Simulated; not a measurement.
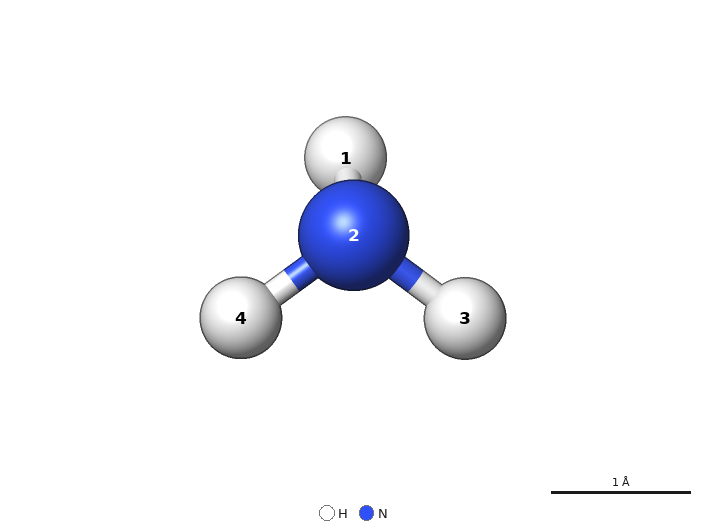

Numbered structure. Computed geometry: PBE0-D4/def2-TZVP optimisation.

List the bonds and their lengths.

```json
{"bond": "H1–N2", "length (Å)": "1.013"}
{"bond": "N2–H3", "length (Å)": "1.013"}
{"bond": "N2–H4", "length (Å)": "1.013"}
```

The PBE0-D4/def2-TZVP relaxation behind this (4 atoms in its input) took 4.6 s of wall time on 8 threads of AMD EPYC. The host was shared, so the time is rough. The program was a development build.
